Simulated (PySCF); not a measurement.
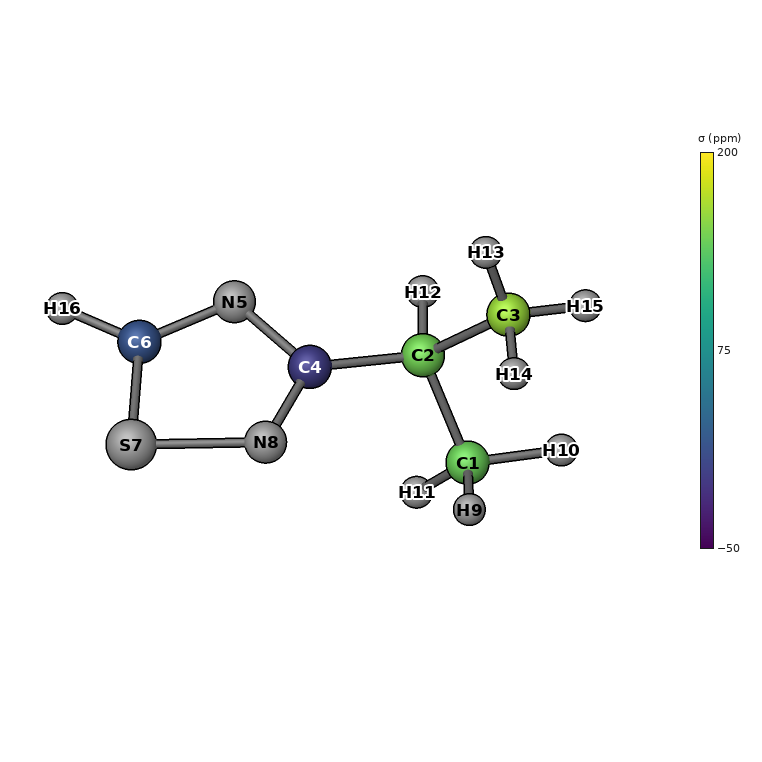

Atoms are coloured by their isotropic NMR shieldings (C only, the others grey). Geometry: a frame of a GFN2-xTB molecular-dynamics simulation, not a minimum. Level of theory: GIAO PBE0/pcSseg-1 NMR shielding, non-relativistic, gas phase (PySCF 2.14.0).

List the isotropic NMR shieldings of the C atoms.

```tsv
atom	σ (ppm)
C1	144.3
C2	146.5
C3	162.2
C4	−3.3
C6	15.9
```

Cost: the PBE0/pcSseg-1 NMR shielding run behind this (16 atoms in its input) took 66 s (wall time) on one thread (processor not recorded).
